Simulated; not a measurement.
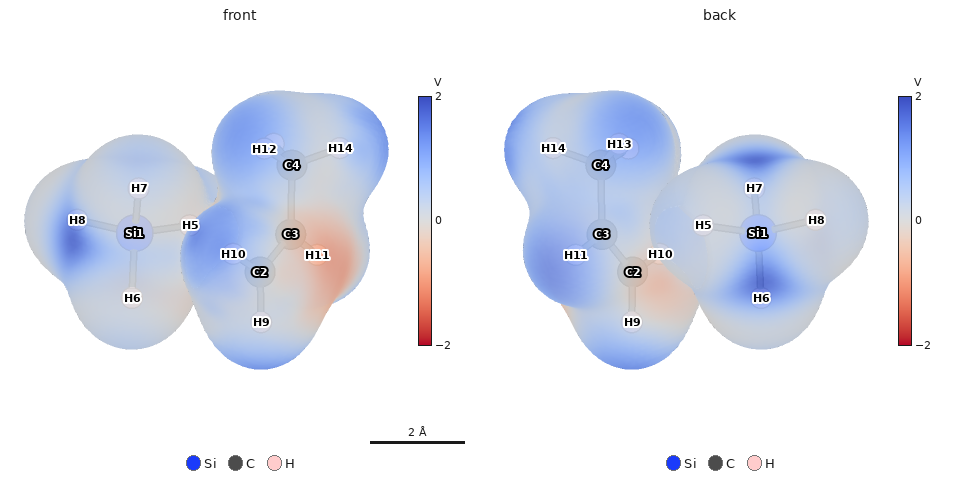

The picture shows: SiH4···C3H6. The electrostatic potential painted on the density surface at 0.004 e/bohr³, seen from the front and from behind; the colour scale runs from red (negative) to blue (positive).

The product side of a reaction path; geometry: PBE0-D4/def2-TZVP.

Computed with an electronic-structure code, RKS PBE0-D4/def2-TZVPP.

| atom | x (Å) | y (Å) | z (Å) |
| --- | --- | --- | --- |
| Si | 1.1905 | 1.7092 | 1.0262 |
| C | -0.4921 | -1.4713 | 0.7035 |
| C | -1.0964 | -0.8098 | -0.2742 |
| C | -0.5658 | -0.6511 | -1.6562 |
| H | -0.1060 | 2.1311 | 0.4390 |
| H | 0.9629 | 1.0226 | 2.3214 |
| H | 1.8991 | 0.8065 | 0.0850 |
| H | 2.0292 | 2.9156 | 1.2588 |
| H | -0.9310 | -1.5504 | 1.6913 |
| H | 0.4654 | -1.9594 | 0.5485 |
| H | -2.0544 | -0.3351 | -0.0698 |
| H | 0.3967 | -1.1521 | -1.7751 |
| H | -0.4353 | 0.4069 | -1.9055 |
| H | -1.2626 | -1.0626 | -2.3932 |

Q: Where is the surface potential most negative and most positive?

A: The most negative region (about −0.8 V) lies over the π face of C2 and C3, the most positive (about +1.6 V) over Si1.

Timing: the PBE0-D4/def2-TZVPP run behind this (14 atoms in its input) took 3.1 s (wall time) on 4 threads of Intel Xeon Platinum 8259CL. The command was `dft run in.yaml --threads 4 --pin off --events-out ev --progress --plain --max-ram 9574MiB`. The host was shared, so the time is rough. The program was a development build.
